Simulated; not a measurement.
# Run report: Ca2C, single-point calculation

- system: Ca2C (Fm-3m, 3 atoms in the cell)
- method: independent-particle optics of r2SCAN bands, plane waves, PAW, no spin polarisation

The structure was built on a prototype by a generator. The geometry comes from this level: r2SCAN. Figures and captions count atoms from 1; the log counts them from 0 in places.

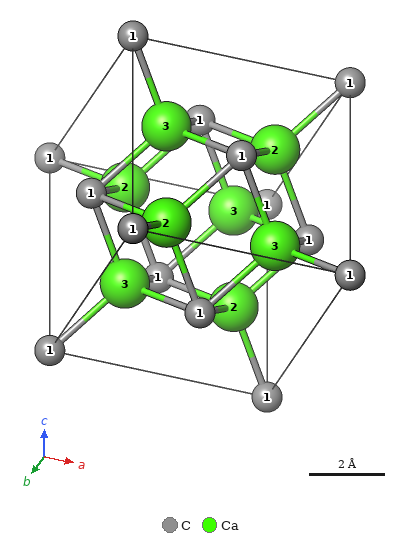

Figure 1. The input geometry (ball-and-stick view of the cell 4 times as large as that of the calculation, set on its symmetry axes, seen at an oblique angle; atoms are numbered from 1 in the order of the input). An atom can appear more than once, as a periodic image.

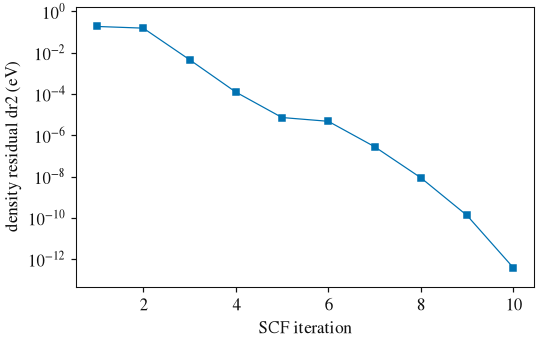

Figure 2. Convergence of the self-consistent field: density residual dr2 against the SCF iteration. The residual falls at every step.

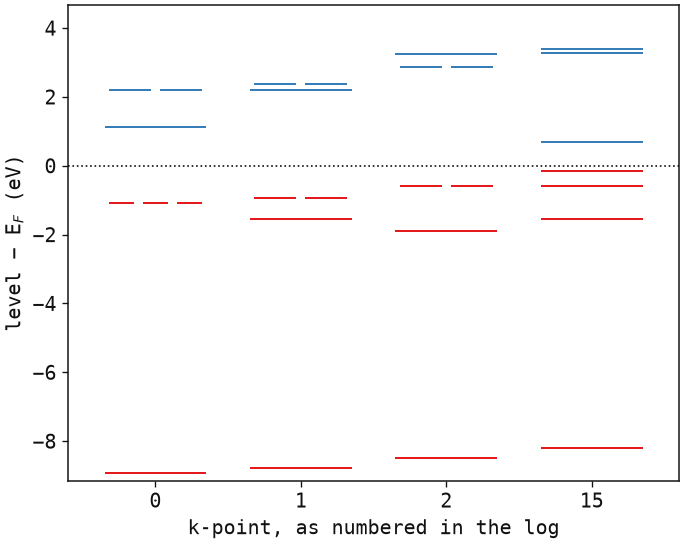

Figure 3. Kohn–Sham levels near the Fermi level (dotted) at the few k-points that the log prints; levels within 0.02 eV of each other stand side by side. Among these points the highest filled and lowest empty levels are 0.83 eV apart; the gap on the full mesh, 0.41 eV, has an edge at a point that isn't printed.

The input that produced these results follows, with the program's output.

**The input**
```yaml
crystal:
  lattice:
    - [0.0, 3.1285803947, 3.1285803947]
    - [3.1285803947, 0.0, 3.1285803947]
    - [3.1285803947, 3.1285803947, 0.0]
  atoms:
    - { symbol: C, position: [0.0, 0.0, 0.0] }
    - { symbol: Ca, position: [0.25, 0.25, 0.25] }
    - { symbol: Ca, position: [0.75, 0.75, 0.75] }
kpoints:
  mp_grid: { grid: [6, 6, 6] }
hamiltonian:
  xc: r2scan
scf:
  occupations: { method: fixed }
output:
  optics:
    e_range: [0, 12]
    de: 0.05
    sigma: 0.1
    bands: { spectra_wanted_up_to: 12 }
```

Command:
```bash
dft run input.yaml --threads 4 --pin off --max-ram 3686MiB --backend cpu --events-out ev --progress --plain --runs-dir out
```

**Output**
```
Engine: dft, aarch64-unknown-linux-gnu
Pseudopotentials: kind: paw
Pseudopotential: C, paw, valence charge 4, recommended cutoff 500 eV (meta_gga), C.paw
Pseudopotential: Ca, paw, valence charge 10, recommended cutoff 500 eV (meta_gga), Ca.paw
Functional definition: r2SCAN
  parameter k0 = 0.174
  parameter k1 = 0.065
  parameter a1 = 4.9479
  exchange = r2scan_x(k0 = k0, k1 = k1, a1 = a1)
  correlation = r2scan_c
Crystal: 3 atoms, lattice volume = 61.245 Å³
Basis set: ecut = 500 eV, 1471 PW (Γ), exchange–correlation on 144×144×144 points (64 copies of the dense FFT grid, shifted against one another)
Bands: 16, of which v1, the nominal top of the filled ones, is band 12 counted from 1 (11 counted from 0)
Symmetry: 48 space group operations
Space group: Fm-3m (ITA 225), of the structure as read, at distance tolerance 3.9e-5 Å
k-points: 16 of 216
Non-local potential: C, projectors of the file, l = 0: 2, l = 1: 2, l = 2: 1
Non-local potential: Ca, projectors of the file, l = 0: 3, l = 1: 2, l = 2: 2
PAW form: soft (Blöchl's): semilocal exchange-correlation on the pseudo side does not see the compensation charge
PAW frozen core: C, regenerated for the run's functional (the file was generated under x = pbe(κ = 0.804, μ = 0.2195149727645171), c = pbe(β = 0.06672455060314922))
PAW frozen core: Ca, regenerated for the run's functional (the file was generated under x = pbe(κ = 0.804, μ = 0.2195149727645171), c = pbe(β = 0.06672455060314922))
PAW one-centre angular grid: C, 302 points (default); XC on 239 of its mesh's 2573 points in the sphere
PAW one-centre angular grid: Ca, 302 points (default); XC on 160 Gauss nodes
Initial density: superposition of atomic densities (neutral atoms: chi_scale 0, normalization atom), corrected by the library's trained network
Initial wavefunctions: pseudopotential atomic-orbital guess
Functional: x = r2scan, c = r2scan; τ floored in thin density (d = 2e-4 eV/Å³)
SCF iter   1: F=—  HF=-3894.254899 eV  |F-HF|=—  |Δ(HF+E_count)|=         —  Δρ=1.18e-2  dr2=1.87e-1  dr2_τ=7.63e-2  ethr=1.77e-3  ⟨swp⟩=4.0  Hψ=1203  notcnv=0  defer=16
preconditioner: auto → none  [insulator: Δε(μ)=0.587 eV  Ē_g=6.233 eV  n_scr=14 (ndim 8)  ℏωp=13.4 eV  f_vac=0.000  ε∞_Penn≈5.6]
SCF iter   2: F=—  HF=-3894.366439 eV  |F-HF|=—  |Δ(HF+E_count)|=   1.12e-1  Δρ=1.29e-2  dr2=1.55e-1  dr2_τ=1.63e-2  ethr=7.80e-4  ⟨swp⟩=2.1  Hψ=500  notcnv=0  defer=20
SCF iter   3: F=—  HF=-3894.336384 eV  |F-HF|=—  |Δ(HF+E_count)|=   3.01e-2  Δρ=2.71e-3  dr2=4.60e-3  dr2_τ=1.92e-4  ethr=6.46e-4  ⟨swp⟩=2.0  Hψ=349  notcnv=0  defer=29
SCF iter   4: F=—  HF=-3894.336667 eV  |F-HF|=—  |Δ(HF+E_count)|=   2.83e-4  Δρ=4.09e-4  dr2=1.24e-4  dr2_τ=2.89e-5  ethr=1.92e-5  ⟨swp⟩=2.0  Hψ=353  notcnv=0  defer=29
SCF iter   5: F=—  HF=-3894.336738 eV  |F-HF|=—  |Δ(HF+E_count)|=   7.05e-5  Δρ=1.07e-4  dr2=7.24e-6  dr2_τ=1.33e-7  ethr=5.18e-7  ⟨swp⟩=2.1  Hψ=336  notcnv=0  defer=23
SCF iter   6: F=—  HF=-3894.336777 eV  |F-HF|=—  |Δ(HF+E_count)|=   3.92e-5  Δρ=5.51e-5  dr2=4.75e-6  dr2_τ=1.73e-7  ethr=3.02e-8  ⟨swp⟩=2.9  Hψ=450  notcnv=0  defer=22
SCF iter   7: F=—  HF=-3894.336775 eV  |F-HF|=—  |Δ(HF+E_count)|=   1.54e-6  Δρ=1.37e-5  dr2=2.80e-7  dr2_τ=1.11e-9  ethr=1.98e-8  ⟨swp⟩=2.0  Hψ=304  notcnv=0  defer=5
SCF iter   8: F=—  HF=-3894.336776 eV  |F-HF|=—  |Δ(HF+E_count)|=   2.37e-7  Δρ=2.32e-6  dr2=8.76e-9  dr2_τ=4.50e-11  ethr=1.17e-9  ⟨swp⟩=2.0  Hψ=304  notcnv=0  defer=3
SCF iter   9: F=—  HF=-3894.336776 eV  |F-HF|=—  |Δ(HF+E_count)|=   3.87e-9  Δρ=3.01e-7  dr2=1.30e-10  dr2_τ=1.33e-12  ethr=3.65e-11  ⟨swp⟩=2.1  Hψ=321  notcnv=0  defer=3
SCF iter  10: F=-3894.336776 eV  HF=-3894.336776 eV  |F-HF|=0.00e0  |Δ(HF+E_count)|=  2.24e-10  Δρ=2.75e-8  dr2=3.84e-13  dr2_τ=2.80e-14  ethr=1.00e-12  ⟨swp⟩=5.8  Hψ=1170  notcnv=0
SCF 1 converged in 10 iterations: F = -3894.336776 eV  dr2 = 3.84e-13
  greatest PAW one-centre occupation: 0.995 electrons in one spin orbital (limit 2), on the Ca atom at site 2 (counted from 0), in its partial waves of l = 0
NSCF: frozen V_eff on 16 k-points
Optics k sum: 0 of 16 k-points
Optics k sum: 1 of 16 k-points
Optics k sum: 2 of 16 k-points
Optics k sum: 3 of 16 k-points
Optics k sum: 4 of 16 k-points
Optics k sum: 5 of 16 k-points
Optics k sum: 6 of 16 k-points
Optics k sum: 7 of 16 k-points
Optics k sum: 8 of 16 k-points
Optics k sum: 9 of 16 k-points
Optics k sum: 10 of 16 k-points
Optics k sum: 11 of 16 k-points
Optics k sum: 12 of 16 k-points
Optics k sum: 13 of 16 k-points
Optics k sum: 14 of 16 k-points
Optics k sum: 15 of 16 k-points
Optics k sum: 16 of 16 k-points
Optics k sum: 0 of 16 k-points
Optics k sum: 1 of 16 k-points
Optics k sum: 2 of 16 k-points
Optics k sum: 3 of 16 k-points
Optics k sum: 4 of 16 k-points
Optics k sum: 5 of 16 k-points
Optics k sum: 6 of 16 k-points
Optics k sum: 7 of 16 k-points
Optics k sum: 8 of 16 k-points
Optics k sum: 9 of 16 k-points
Optics k sum: 10 of 16 k-points
Optics k sum: 11 of 16 k-points
Optics k sum: 12 of 16 k-points
Optics k sum: 13 of 16 k-points
Optics k sum: 14 of 16 k-points
Optics k sum: 15 of 16 k-points
Optics k sum: 16 of 16 k-points
NSCF: frozen V_eff on 1 k-points
NSCF: frozen V_eff on 1 k-points
output.optics: what the bands over the 31 summed would add to eps1, eps2 and the energy-loss function is held between a lower and an upper bound (12 Lanczos steps). eps1, eps2 and their loss function (loss_summed_bands) are given on every row as the summed bands alone make them. Along an axis, on a row where the two bounds hold the loss function to about 1 % of the greater of itself and 0.5 % of |1/eps|, its cell (loss_completed) is given, with the completed eps1 and eps2 that it is formed of (a cell that is left empty reads nan in the table and null in the record). The two bounds hold it so along every axis on all 241 rows up to 12.000 eV. The run works to bound the rows up to 12.000 eV and no higher ones: a peak of the loss function over that energy may be left empty with no warning. To have the run work for it, set output.optics.bands.spectra_wanted_up_to to a higher energy. perfect_screening_sum, loss_f_sum_n_eff and, beside carriers, perfect_screening_limit are those of loss_summed_bands: over the bounded function the two sums would run over rows that are not all bounded, and lack what the bands left out lay past the top of the energy grid. Bounded is said of the bands left out alone, which are those that the basis at basis.ecutwfc holds: it says nothing of that cutoff, of the k-point mesh, of what the sum inside its cells errs by (eps2_relative_error), of the factors of all_electron_strengths, nor of how far the SCF is converged. The bands left out are taken at the k-points, and what their mean over the points' cells stands off that by is in neither bound: the run's estimate of it, which the test of a row counts in, is 0.13 % of |eps| at the most among the values given; where the mean stood off by over 0.5 % the points' spread read 0.1 to 3 times that
SCF converged after 10 iterations
Free energy (F): -3894.336776 eV
Harris-Foulkes:  -3894.336776 eV  (|F-HF|=0.00e0)
Internal energy: -3894.336776 eV  (E = F + TS)
E sigma→0 (E₀):  -3894.336776 eV
Fermi energy:    7.642529 eV
--- Per-component energies (eV) ---
  E_band       = -271.255953
  E_kinetic    = 641.707816
  E_local      = -1492.676076  (includes V_loc(G=0)·N_el)
  E_nonlocal   = 152.635376
  E_hartree    = 490.354574
  E_xc         = -320.342634
  E_vxc        = -451.985518  (∫ρ·V_xc dr)
  E_paw        = -1827.602003  (= ΣΔE_a)
  E_vpaw       = -128.107676  (= ΣTr[D̂ρ^β])
  E_aug_tail   = -0.000006  (compensation charges beyond the density's cutoff)
  E_vtau       = 26.460994  (kinetic-family band-sum trace: ∫τ·v_τ [+ j·A + Jᵃ·Aᵃ] dr)
  E_ewald      = -1537.947719
  E_core_change = -0.466104  (= ΣΔE_core)
  E_smearing   = -0.000000  (= −TS)
  E_closure    = -0.000000  (closes the sum)
  Σ components = -3894.336776   (vs F -3894.336776, Δ=0.00e0)
--- Band table (eV; the first three rows and the last of 16) ---
  k-point 0: bands = ["-34.3386", "-34.1305", "-14.6216", "-14.6216", "-14.6216", "-14.1963", "-14.1963", "-14.1963", "-1.2851", "6.5599", "6.5599", "6.5599", "8.7686", "9.8515", "9.8515", "13.9628"]
  k-point 1: bands = ["-34.3241", "-34.1440", "-14.6065", "-14.5968", "-14.5968", "-14.2431", "-14.2285", "-14.2285", "-1.1356", "6.0877", "6.7112", "6.7112", "9.8277", "10.0211", "10.0211", "12.8597"]
  k-point 2: bands = ["-34.2849", "-34.1809", "-14.5585", "-14.5263", "-14.5263", "-14.3534", "-14.3137", "-14.3137", "-0.8377", "5.7362", "7.0432", "7.0432", "10.5203", "10.5203", "10.8808", "12.4657"]
  k-point 15: bands = ["-34.2482", "-34.2137", "-14.8177", "-14.7512", "-14.5798", "-14.2866", "-14.1214", "-14.0942", "-0.5495", "6.0969", "7.0536", "7.4913", "8.3214", "10.9266", "11.0357", "12.4106"]
```

**File optics_head.txt**
```
# E[eV]	eps2_xx	eps2_yy	eps2_zz	eps2_xy	eps2_xz	eps2_yz	eps1_xx	eps1_yy	eps1_zz	eps1_xy	eps1_xz	eps1_yz	loss_summed_bands_xx	loss_summed_bands_yy	loss_summed_bands_zz	eps1_completed_xx	eps1_completed_yy	eps1_completed_zz	eps2_completed_xx	eps2_completed_yy	eps2_completed_zz	loss_completed_xx	loss_co
# format = dft-optics/6
# eps_inf(xx yy zz) = 11.070505 11.070505 11.070505
# eps_inf_bands = all
# eps_inf_summed_bands(xx yy zz) = 11.019210 11.019210 11.019210
# eps_inf_completed(xx yy zz) = 11.070505 11.070505 11.070505
# k_sum = mesh_cells
# eps2_relative_error = 0.0020
# eps_inf_relative_error = 0.0037
# f_sum_n_eff(xx yy zz) = 17.178100 17.178100 17.178100 of n_electrons = 24.000000
# f_sum_n_eff_momentum_only(xx yy zz) = 14.995490 14.995490 14.995490
# loss_f_sum_n_eff(xx yy zz) = 17.178026 17.178026 17.178026
# perfect_screening_sum(xx yy zz) = 0.909249 0.909249 0.909249
# perfect_screening_sum_on_rows(xx yy zz) = 0.909249 0.909249 0.909249
# the maxima of the summed bands' own loss function (the loss_summed_bands columns) are measured between the rows too: peak_sampling_summed_bands says what part of their heights the rows count for, and missed_extrema_summed_bands lists those of which they count for under four fifths, the half width
# peak_sampling_summed_bands_xx(least_part_sampled least_sampled_at_ev n_extrema n_missed) = 9.964616e-1 5.2357482592823 16 0
# peak_sampling_summed_bands_yy(least_part_sampled least_sampled_at_ev n_extrema n_missed) = 9.964616e-1 5.2357482592823 16 0
# peak_sampling_summed_bands_zz(least_part_sampled least_sampled_at_ev n_extrema n_missed) = 9.964616e-1 5.2357482592823 16 0
# peak_sampling_completed and missed_extrema_completed say the same of the loss function that is bounded in the bands left out (the loss_completed columns), of its maxima between two points that are bounded alone
# peak_sampling_completed_xx(least_part_sampled least_sampled_at_ev n_extrema n_missed) = 9.958635e-1 4.681882397015913 17 0
# peak_sampling_completed_yy(least_part_sampled least_sampled_at_ev n_extrema n_missed) = 9.958635e-1 4.681882397015913 17 0
# peak_sampling_completed_zz(least_part_sampled least_sampled_at_ev n_extrema n_missed) = 9.958635e-1 4.6818823970159125 17 0
# n_bands = 31
# n_bands_set_by = photon_energy
# the loss_summed_bands columns' heights are not shown to be converged in n_bands (drawn for output.optics.bands)
# valid_up_to_ev = 15.581046
# least_direct_gap_ev = 4.129889e-1 at k(fractional) = 0.000000 -0.500000 -0.500000, k_point = 12, channel = 0, bands = 11 12 (counted from 0)
# evaluated_top_ev = 60.650000
# all_electron_strengths = true
# band_completion = completed
# the eps1, eps2 and loss_summed_bands columns, and eps_inf_summed_bands or eps1_interband_at_0, are the summed bands' own on every row. eps_inf is eps_inf_completed where that is given along all three axes. loss_summed_bands is the loss function of that eps1 and eps2 (beside carriers the total's).
# response = whole
# tolerance = 0.01
# method = lanczos_chains
# lanczos_steps = 12
# chains_run = together
# ended_by = wanted_rows_settled
# boundable_up_to_ev = 15.581046
# wanted_up_to_ev = 12.000000
# the run works to bound the rows up to wanted_up_to_ev and no higher ones, so that a peak of the completed columns over that energy may read nan with no warning: a higher spectra_wanted_up_to under output.optics.bands (a deck at auto types it in the place of auto) has the run work for it too
# change_inside_cells = 0.0013 (estimated)
# the bands left out are taken at the k-points, and what their mean over the points' cells stands off that by is in neither bound: this much, as a part of |eps| at the most among the values given, which the test of a row counts in (under method = linear_solves it holds an estimate of how far a sum a
# bound_at_0(xx yy zz) = bounded bounded bounded
# rows_by_bound_xx(bounded bounds_too_wide limited_by_band_error limited_by_mesh_spread above_boundable_range not_finite) = 241 0 0 0 0 0
# rows_by_bound_yy(bounded bounds_too_wide limited_by_band_error limited_by_mesh_spread above_boundable_range not_finite) = 241 0 0 0 0 0
# rows_by_bound_zz(bounded bounds_too_wide limited_by_band_error limited_by_mesh_spread above_boundable_range not_finite) = 241 0 0 0 0 0
# bounded_ranges_ev_xx = 0.000000-12.000000
# bounded_ranges_ev_yy = 0.000000-12.000000
# bounded_ranges_ev_zz = 0.000000-12.000000
```

**Summary**

| quantity | value |
| --- | --- |
| outcome | converged |
| space group (tolerance 0.01 Å) | Fm-3m (225) |
| electrons treated | 24 |
| free energy | −3894.3368 eV |
| Fermi energy | 7.643 eV |
| gap on the k-point mesh | 0.41 eV |
| hardware | 4 threads of Arm Neoverse V2, 24 GiB of memory available, shared host |
| wall time | 7.6 s (CPU time 28 s) |
| peak memory | 0.78 GiB |
